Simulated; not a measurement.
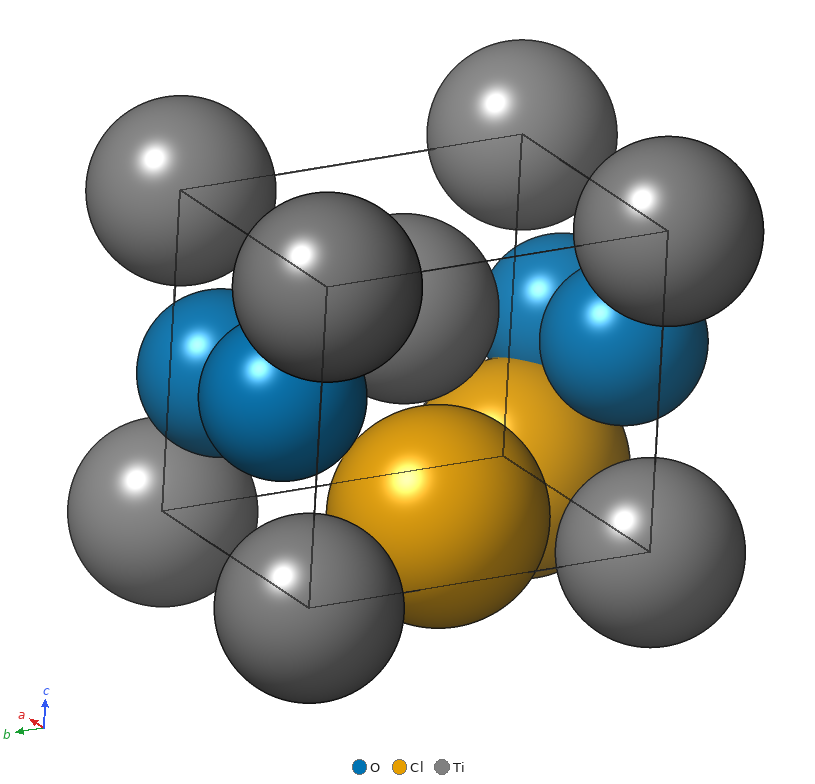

Crystal structure, space-filling style, seen from a general direction. The parallelepiped is the simulation cell. Cell: a = 4.934 Å, b = 4.898 Å, c = 4.568 Å, α = 91.77°, β = 97.72°, γ = 91.69°.

- It has the composition TiClO.
- Apart from translations it has no symmetry (space group P1).
- The atoms show no order inside the cell.
- With Z = 2, the cell contains 2 Ti, 2 Cl, 2 O.

The structure is a made-up disordered cell; no relaxation was done. A calculation with the program used it as input.

At this level of theory the cell isn't at rest (force components up to 5.1 eV/Å), so its distances can differ from those at equilibrium, the more so the softer the solid.

Run time: the run behind this (6 atoms in its input) needed 41 s on 2 threads (processor not recorded). The program was a development build.
